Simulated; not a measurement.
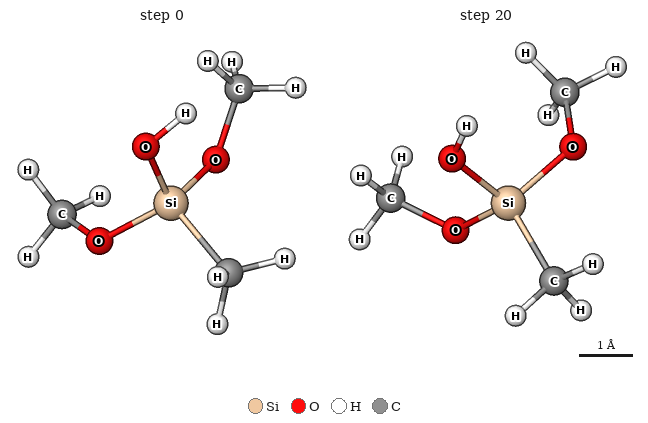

The structure of C3H10O3Si before (left) and after (right) a relaxation, at one scale.

Style: ball-and-stick. Shown at a tilt.

The run prepares the start of a later molecular dynamics calculation, from a guessed geometry.

These are results of RKS B3LYP-D4/6-31G, not measurements.

The input:
```yaml
crystal:
  periodic: [false, false, false]
  atoms:
    - { symbol: Si, position_ang: [0.0, 0.0, 0.0] }
    - { symbol: O, position_ang: [0.0, 0.0, 1.68] }
    - { symbol: H, position_ang: [-0.9095, -0.2814, 2.0171] }
    - { symbol: O, position_ang: [1.5842, 0.0, -0.5594] }
    - { symbol: C, position_ang: [2.3503, -1.1632, -0.836] }
    - { symbol: H, position_ang: [1.7187, -1.9052, -1.3675] }
    - { symbol: H, position_ang: [3.2179, -0.8926, -1.4733] }
    - { symbol: H, position_ang: [2.7141, -1.6023, 0.1163] }
    - { symbol: C, position_ang: [-0.8808, 1.5259, -0.6227] }
    - { symbol: H, position_ang: [-1.9334, 1.2723, -0.8671] }
    - { symbol: H, position_ang: [-0.8624, 2.3106, 0.1622] }
    - { symbol: H, position_ang: [-0.3704, 1.9025, -1.5336] }
    - { symbol: O, position_ang: [-0.7913, -1.3709, -0.5594] }
    - { symbol: C, position_ang: [-1.5365, -2.2685, 0.2501] }
    - { symbol: H, position_ang: [-1.2251, -2.1576, 1.3097] }
    - { symbol: H, position_ang: [-2.6187, -2.04, 0.1571] }
    - { symbol: H, position_ang: [-1.349, -3.3106, -0.083] }
basis:
  gaussian: { orbitals: "6-31G" }
hamiltonian:
  xc: b3lyp
  dispersion: d4
relax:
  f_tol: 0.02
  max_steps: 40
output:
  orbitals: {}
```

Command:
```bash
dft run input.yaml --threads 1 --pin off --max-ram 2048MiB --backend cpu --events-out ev --progress --plain --runs-dir out
```

What changed between the two?

H17 moves most after the best rigid fit: 1.08 Å. Largest moves by element: H 1.08 Å, O 1.00 Å, C 0.37 Å, Si 0.27 Å. Near-neighbour distances that change, for instance: O2–H3 1.010 → 0.969 Å, Si1–O13 1.679 → 1.716 Å, O13–C14 1.420 → 1.449 Å, Si1–O4 1.680 → 1.704 Å. Bond angles that change, for instance: Si1–O2–H3 109.5° → 124.7°, O2–Si1–C9 109.5° → 115.2°, O2–Si1–O4 109.4° → 103.9°. Among other motions, groups turn about Si1–O13 by about 90°, O13–C14 by about 80°, Si1–O4 by about 60°. The energy falls by 13.1 kcal/mol in 17 accepted moves (20 points after the start). Largest force component: 1.8 eV/Å at the start, 0.0037 eV/Å at the end. The line search rejected the trial steps at points 4, 12, 14 of the run, counted from 0.

Limits of the set-up: the basis has no polarisation functions, which atoms past neon need.

Run time: the B3LYP-D4/6-31G relaxation behind this (17 atoms in its input) took 2.8 min (wall time) on one thread of Arm Neoverse V2, with a peak memory of 0.22 GiB. The host was shared, so the time is rough. The program was a development build.
